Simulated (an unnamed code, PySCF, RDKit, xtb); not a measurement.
# C2H10N2Si3: ranking a sample of isomers, part 2 of 3

Which of a sample of isomers of C2H10N2Si3 is the most stable in the gas at 298.15 K, and what are its properties? The sample is small against all isomers, and the most stable one of this formula need not be in it.

xtb, the unnamed code and PySCF; isolated molecules. The steps go on from the part before.

## (7) Harmonic analysis of the finalists

The lowest few in one piece go on as finalists. In this search the thermal terms come from GFN2-xTB at its own nearest minimum. The first, c152b:

The input, start.xyz:

```xyz
17
c152b
C      1.158336    -1.254291    -1.182515
C     -1.423351    -0.955352     1.821623
N      0.180405     1.073756     0.449076
N     -1.828380    -2.036589     1.708635
Si     1.584934     0.058853     0.075254
Si    -0.442888     2.190730    -0.758342
Si    -0.701095     0.768015     1.907461
H      2.031657    -1.889940    -1.397173
H      0.827096    -0.801441    -2.130218
H      0.347403    -1.894558    -0.801934
H      2.690501     0.933801    -0.419081
H      1.987614    -0.564005     1.374362
H     -0.694834     3.531293    -0.150182
H     -1.719837     1.703591    -1.364085
H      0.591257     2.304307    -1.829308
H     -1.847130     1.711018     2.019750
H      0.148579     0.790886     3.127223
```

On the command line:

```bash
xtb start.xyz --gfn 2 --ohess tight
```

The log of the run, shortened:

```text
[...]
         ::                     SUMMARY                     ::
         :::::::::::::::::::::::::::::::::::::::::::::::::::::
         :: total energy             -20.430696924818 Eh    ::
         :: gradient norm              0.000472062230 Eh/a0 ::
         :: HOMO-LUMO gap              3.659146095999 eV    ::
         ::.................................................::
         :: SCC energy               -20.715354149013 Eh    ::
         :: -> isotropic ES            0.062089763935 Eh    ::
         :: -> anisotropic ES          0.004416409519 Eh    ::
         :: -> anisotropic XC          0.021784493442 Eh    ::
         :: -> dispersion             -0.016027791952 Eh    ::
         :: repulsion energy           0.284657224195 Eh    ::
         :: add. restraining           0.000000000000 Eh    ::
         :: total charge               0.000000000000 e     ::
         :::::::::::::::::::::::::::::::::::::::::::::::::::::
[...]
          | TOTAL ENERGY              -20.430696924818 Eh   |
          | TOTAL ENTHALPY            -20.309443890610 Eh   |
          | TOTAL FREE ENERGY         -20.361483798634 Eh   |
          | GRADIENT NORM               0.000472160379 Eh/α |
[...]
```

## (8) Thermal terms of the finalists

As xtb prints them, at 298.15 K, with its own treatment of low modes:

```
label                        SMILES     spin  lowest mode (cm⁻¹)  zero-point (kcal/mol)  G − E (kcal/mol)
c152b     C[SiH2]N([SiH3])[SiH2]C#N  singlet                   9                   67.6              43.4
c914d     N#CC[SiH2]N([SiH3])[SiH3]  singlet                  11                   66.5              42.6
c292a  C#C[Si@@H](N)N([SiH3])[SiH3]  singlet                  15                   66.9              42.8
```

## (9) Energies at the top level

Each finalist gets a single point at CCSD(T)/def2-SVP + MP2/def2-TZVPP - MP2/def2-SVP.

c152b, CCSD(T)/def2-SVP:

The input, input.yaml:

```yaml
crystal:
  periodic: [false, false, false]
  atoms:
    - {symbol: C, position_ang: [1.158336, -1.254291, -1.182515]}
    - {symbol: C, position_ang: [-1.423351, -0.955352, 1.821623]}
    - {symbol: N, position_ang: [0.180405, 1.073756, 0.449076]}
    - {symbol: "N", position_ang: [-1.828380, -2.036589, 1.708635]}
    - {symbol: Si, position_ang: [1.584934, 0.058853, 0.075254]}
    - {symbol: Si, position_ang: [-0.442888, 2.190730, -0.758342]}
    - {symbol: Si, position_ang: [-0.701095, 0.768015, 1.907461]}
    - {symbol: H, position_ang: [2.031657, -1.889940, -1.397173]}
    - {symbol: H, position_ang: [0.827096, -0.801441, -2.130218]}
    - {symbol: H, position_ang: [0.347403, -1.894558, -0.801934]}
    - {symbol: H, position_ang: [2.690501, 0.933801, -0.419081]}
    - {symbol: H, position_ang: [1.987614, -0.564005, 1.374362]}
    - {symbol: H, position_ang: [-0.694834, 3.531293, -0.150182]}
    - {symbol: H, position_ang: [-1.719837, 1.703591, -1.364085]}
    - {symbol: H, position_ang: [0.591257, 2.304307, -1.829308]}
    - {symbol: H, position_ang: [-1.847130, 1.711018, 2.019750]}
    - {symbol: H, position_ang: [0.148579, 0.790886, 3.127223]}
basis:
  gaussian:
    orbitals: def2-SVP
total_charge: 0
correlation:
  method: ccsd_t
  frozen_orbitals: {"N": 1, C: 1, H: 0, Si: 5}
```

On the command line:

```bash
dft run input.yaml --threads 4 --pin off --max-ram 7830MiB --events-out events.jsonl --progress --plain --runs-dir runs
```

The log of the run, shortened:

```text
Warning: RAYON_NUM_THREADS=4 ignored (pool sized by the plan → 4); use --threads N
Functional definition: HF
  name "HF"
[...]
1587 factors; integrals over basis functions are off by at most 1.1e-3 eV
[...]
mean field -28760.36234662 eV, -1056.9238217645 hartree, gradient 8.9e-7 eV, S^2 0.000000; 0 other end points of the search recorded, 0 dependent functions left out
19 core orbitals not correlated: weight in the atoms' cores, before any rotation towards them, 1.000 or more for the frozen orbitals, at most 0.000 for the correlated occupied ones
reference -28760.36234662 eV, -1056.9238217645 hartree; 20, 20 occupied and 121, 121 virtual orbitals, 1587 factors
second order -24.10571947 eV of doubles, -0.00000000 eV of singles
cycle   1  -25.17162915 eV  change    -1.1e0 eV  update   1.3e-1
[...]
cycle   9  -26.22083545 eV  change   -1.7e-5 eV  update   1.6e-5
perturbative correction -0.87869585 eV, -0.0322914768 hartree
Total energy: -28787.46187792 eV, -1057.9197111710 hartree
```

Wall time 25 s (4 threads of Intel Xeon Platinum 8259CL at 2.50GHz (Skylake/Cascade Lake), shared host); peak memory 1.5 GiB.

## (10) c152b at MP2/def2-TZVPP

The input, input.yaml:

```yaml
crystal:
  periodic: [false, false, false]
  atoms:
    - symbol: C
      position_ang: [1.158336, -1.254291, -1.182515]
    - symbol: C
      position_ang: [-1.423351, -0.955352, 1.821623]
    - symbol: "N"
      position_ang: [0.180405, 1.073756, 0.449076]
    - symbol: N
      position_ang: [-1.828380, -2.036589, 1.708635]
    - symbol: Si
      position_ang: [1.584934, 0.058853, 0.075254]
    - symbol: Si
      position_ang: [-0.442888, 2.190730, -0.758342]
    - symbol: Si
      position_ang: [-0.701095, 0.768015, 1.907461]
    - symbol: H
      position_ang: [2.031657, -1.889940, -1.397173]
    - symbol: H
      position_ang: [0.827096, -0.801441, -2.130218]
    - symbol: H
      position_ang: [0.347403, -1.894558, -0.801934]
    - symbol: H
      position_ang: [2.690501, 0.933801, -0.419081]
    - symbol: H
      position_ang: [1.987614, -0.564005, 1.374362]
    - symbol: H
      position_ang: [-0.694834, 3.531293, -0.150182]
    - symbol: H
      position_ang: [-1.719837, 1.703591, -1.364085]
    - symbol: H
      position_ang: [0.591257, 2.304307, -1.829308]
    - symbol: H
      position_ang: [-1.847130, 1.711018, 2.019750]
    - symbol: H
      position_ang: [0.148579, 0.790886, 3.127223]
basis:
  gaussian: {orbitals: def2-TZVPP}
magnetization: {spin_polarized: false, initial_magnetization: 0}
correlation: {method: mp2, frozen_orbitals: {"N": 1, C: 1, H: 0, Si: 5}}
```

On the command line:

```bash
dft run input.yaml --threads 4 --pin off --max-ram 7830MiB --events-out events.jsonl --progress --plain --runs-dir runs
```

The log of the run, shortened:

```text
Warning: RAYON_NUM_THREADS=4 ignored (pool sized by the plan → 4); use --threads N
[... 2 set-up lines as earlier in the session ...]
[...]
2253 factors; integrals over basis functions are off by at most 1.0e-3 eV
[...]
mean field -28774.91909862 eV, -1057.4587725334 hartree, gradient 1.8e-6 eV, S^2 0.000000; 0 other end points of the search recorded, 0 dependent functions left out
19 core orbitals not correlated: weight in the atoms' cores, before any rotation towards them, 1.000 or more for the frozen orbitals, at most 0.000 for the correlated occupied ones
reference -28774.91909862 eV, -1057.4587725334 hartree; 20, 20 occupied and 351, 351 virtual orbitals, 2253 factors
second order -29.78383698 eV of doubles, -0.00000000 eV of singles
Total energy: -28804.70293559 eV, -1058.5533083541 hartree
```

Wall time 14 s (4 threads of Intel Xeon Platinum 8259CL at 2.50GHz (Skylake/Cascade Lake), shared host); peak memory 1.6 GiB.

## (11) c914d at CCSD(T)/def2-SVP

The input, input.yaml:

```yaml
crystal:
  periodic: [false, false, false]
  atoms:
    - {symbol: C, position_ang: [1.196285, -0.747872, -1.907133]}
    - {symbol: C, position_ang: [1.547720, 0.413326, -2.695288]}
    - {symbol: N, position_ang: [0.894993, -1.628805, -1.216735]}
    - {symbol: N, position_ang: [-0.044661, 2.095288, -0.794695]}
    - {symbol: Si, position_ang: [1.492794, 1.977098, -1.600996]}
    - {symbol: Si, position_ang: [-1.338371, 3.011445, -1.553525]}
    - {symbol: Si, position_ang: [-0.370263, 1.268998, 0.732328]}
    - {symbol: H, position_ang: [2.551916, 0.290867, -3.133238]}
    - {symbol: H, position_ang: [0.830464, 0.530041, -3.524167]}
    - {symbol: H, position_ang: [1.669881, 3.151274, -2.507784]}
    - {symbol: H, position_ang: [2.609917, 1.893282, -0.619076]}
    - {symbol: H, position_ang: [-2.628897, 2.594276, -0.928941]}
    - {symbol: H, position_ang: [-1.160258, 4.484885, -1.376994]}
    - {symbol: H, position_ang: [-1.375101, 2.718450, -3.020341]}
    - {symbol: H, position_ang: [-1.373079, 0.179600, 0.557975]}
    - {symbol: H, position_ang: [-0.913588, 2.253875, 1.718839]}
    - {symbol: H, position_ang: [0.918513, 0.715341, 1.235012]}
basis:
  gaussian:
    orbitals: def2-SVP
correlation:
  method: ccsd_t
  frozen_orbitals: {"N": 1, C: 1, H: 0, Si: 5}
```

On the command line:

```bash
dft run input.yaml --threads 4 --pin off --max-ram 7830MiB --events-out events.jsonl --progress --plain --runs-dir runs
```

The log of the run, shortened:

```text
Warning: RAYON_NUM_THREADS=4 ignored (pool sized by the plan → 4); use --threads N
[... 2 set-up lines as earlier in the session ...]
[...]
1585 factors; integrals over basis functions are off by at most 1.2e-3 eV
[...]
mean field -28759.85811625 eV, -1056.9052916404 hartree, gradient 2.6e-6 eV, S^2 0.000000; 0 other end points of the search recorded, 0 dependent functions left out
19 core orbitals not correlated: weight in the atoms' cores, before any rotation towards them, 1.000 or more for the frozen orbitals, at most 0.000 for the correlated occupied ones
reference -28759.85811625 eV, -1056.9052916404 hartree; 20, 20 occupied and 121, 121 virtual orbitals, 1585 factors
second order -24.10758204 eV of doubles, -0.00000000 eV of singles
cycle   1  -25.18163812 eV  change    -1.1e0 eV  update   1.3e-1
[...]
cycle   9  -26.23754695 eV  change   -1.3e-5 eV  update   1.3e-5
perturbative correction -0.88103599 eV, -0.0323774756 hartree
Total energy: -28786.97669920 eV, -1057.9018811819 hartree
```

It took 24 s on 4 threads of Intel Xeon Platinum 8259CL at 2.50GHz (Skylake/Cascade Lake), shared host; peak memory 1.5 GiB.

## (12) Putting it together

Energies in kcal/mol from c152b; G adds the thermal terms to the CCSD(T)/def2-SVP + MP2/def2-TZVPP - MP2/def2-SVP energy. The columns left of the relaxed level are at the tight-binding geometries.

```
label                        SMILES     spin  GFN2-xTB  HF/STO-3G  r2SCAN-D4/def2-SVP  PBE0-D3(BJ)/def2-SVP  HF/def2-SVP  MP2/def2-SVP  CCSD(T)/def2-SVP + MP2/def2-TZVPP - MP2/def2-SVP     G  share at equilibrium     T1
c152b     C[SiH2]N([SiH3])[SiH2]C#N  singlet       0.0        0.0                 0.0                   0.0          0.0           0.0                                               0.0   0.0               100.0 %  0.012
c914d     N#CC[SiH2]N([SiH3])[SiH3]  singlet     -11.6       19.5                11.8                   9.8         11.6          11.6                                              13.2  12.4               < 0.1 %  0.012
c292a  C#C[Si@@H](N)N([SiH3])[SiH3]  singlet       6.0       51.9                21.5                  19.8         20.9          22.6                                              16.9  16.3               < 0.1 %  0.012
```

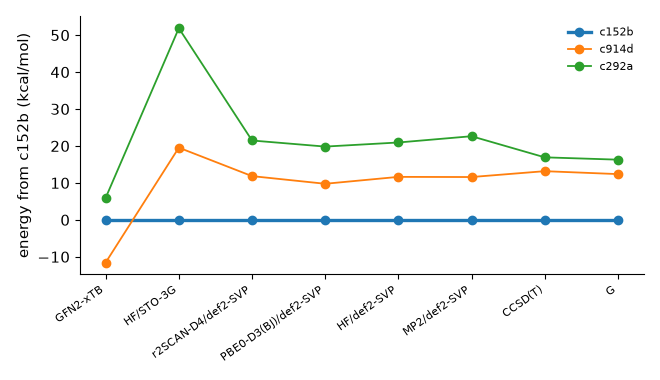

The finalists at each level, measured from c152b.

Lowest found: c152b, `C[SiH2]N([SiH3])[SiH2]C#N`, a singlet. Bond lengths: C2–N4 1.160 Å, C1–Si5 1.868 Å, N3–Si5 1.773 Å, N3–Si6 1.759 Å, C2–Si7 1.871 Å, N3–Si7 1.731 Å, C1–H8 1.101 Å, C1–H9 1.101 Å, C1–H10 1.101 Å, Si5–H11 1.494 Å, Si5–H12 1.496 Å, Si6–H13 1.493 Å, Si6–H14 1.495 Å, Si6–H15 1.493 Å, Si7–H16 1.488 Å, Si7–H17 1.487 Å. Some angles: N4–C2–Si7 176.3°, C1–Si5–N3 111.3°, Si5–N3–Si6 120.0°, Si5–N3–Si7 118.7°, Si6–N3–Si7 120.7°, C2–Si7–N3 108.7°, C1–Si5–H11 111.0°, C1–Si5–H12 110.7°, N3–Si5–H11 108.7°, N3–Si5–H12 105.6°.

```xyz
17

C     1.1583   -1.2543   -1.1825
C    -1.4234   -0.9554    1.8216
N     0.1804    1.0738    0.4491
N    -1.8284   -2.0366    1.7086
Si    1.5849    0.0589    0.0753
Si   -0.4429    2.1907   -0.7583
Si   -0.7011    0.7680    1.9075
H     2.0317   -1.8899   -1.3972
H     0.8271   -0.8014   -2.1302
H     0.3474   -1.8946   -0.8019
H     2.6905    0.9338   -0.4191
H     1.9876   -0.5640    1.3744
H    -0.6948    3.5313   -0.1502
H    -1.7198    1.7036   -1.3641
H     0.5913    2.3043   -1.8293
H    -1.8471    1.7110    2.0198
H     0.1486    0.7909    3.1272
```

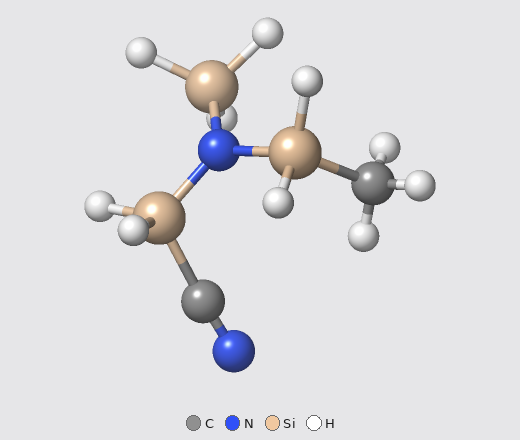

The lowest structure found, seen from a chosen angle (carbon grey, nitrogen blue, silicon light orange, hydrogen white).

## (13) Density, orbitals and dipole (PBE0/def2-SVPD)

The input, input.yaml:

```yaml
crystal:
  periodic: [false, false, false]
  atoms:
    - {symbol: C, position_ang: [1.158336, -1.254291, -1.182515]}
    - {symbol: C, position_ang: [-1.423351, -0.955352, 1.821623]}
    - {symbol: "N", position_ang: [0.180405, 1.073756, 0.449076]}
    - {symbol: N, position_ang: [-1.828380, -2.036589, 1.708635]}
    - {symbol: Si, position_ang: [1.584934, 0.058853, 0.075254]}
    - {symbol: Si, position_ang: [-0.442888, 2.190730, -0.758342]}
    - {symbol: Si, position_ang: [-0.701095, 0.768015, 1.907461]}
    - {symbol: H, position_ang: [2.031657, -1.889940, -1.397173]}
    - {symbol: H, position_ang: [0.827096, -0.801441, -2.130218]}
    - {symbol: H, position_ang: [0.347403, -1.894558, -0.801934]}
    - {symbol: H, position_ang: [2.690501, 0.933801, -0.419081]}
    - {symbol: H, position_ang: [1.987614, -0.564005, 1.374362]}
    - {symbol: H, position_ang: [-0.694834, 3.531293, -0.150182]}
    - {symbol: H, position_ang: [-1.719837, 1.703591, -1.364085]}
    - {symbol: H, position_ang: [0.591257, 2.304307, -1.829308]}
    - {symbol: H, position_ang: [-1.847130, 1.711018, 2.019750]}
    - {symbol: H, position_ang: [0.148579, 0.790886, 3.127223]}
basis:
  gaussian:
    orbitals: def2-SVPD
hamiltonian:
  xc: pbe0
output: {forces: true, orbitals: {seedname: orbitals}}
```

On the command line:

```bash
dft run input.yaml --threads 4 --pin off --max-ram 7830MiB --events-out events.jsonl --progress --plain --runs-dir runs
```

The log of the run, shortened:

```text
Warning: RAYON_NUM_THREADS=4 ignored (pool sized by the plan → 4); use --threads N
[... 2 set-up lines as earlier in the session ...]
[...]
2063 factors; their error is unknown
[...]
mean field -28824.24737284 eV, -1059.2715531752 hartree, gradient 6.0e-5 eV, S^2 0.000000; 0 other end points of the search recorded, 0 dependent functions left out
[...]
reference -28824.24742081 eV, -1059.2715549383 hartree; 39, 39 occupied and 193, 193 virtual orbitals, 2063 factors
[...]
Atom 12 at    -0.694834     3.531293    -0.150182 Å, force     0.005664    -0.016447     0.006557 eV/Å
Atom 13 at    -1.719837     1.703591    -1.364085 Å, force     0.010985    -0.003629     0.019465 eV/Å
Atom 14 at     0.591257     2.304307    -1.829308 Å, force    -0.004955    -0.004534     0.006970 eV/Å
Atom 15 at    -1.847130     1.711018     2.019750 Å, force    -0.005506    -0.015084    -0.002966 eV/Å
Atom 16 at     0.148579     0.790886     3.127223 Å, force    -0.005357    -0.012339    -0.007425 eV/Å
Dipole moment:     0.332278     0.537267    -0.167180 e Å
```

It took 7.2 s on 4 threads of Intel Xeon Platinum 8259CL at 2.50GHz (Skylake/Cascade Lake), shared host; peak memory 0.95 GiB.

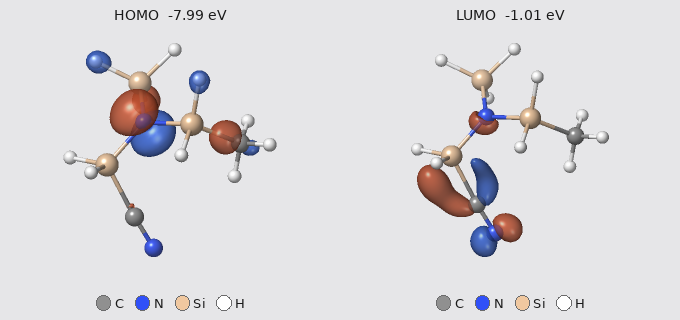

Frontier orbitals of this run, surfaces at ±0.2 Å^-3/2.

(Continued in part 3 of 3.)
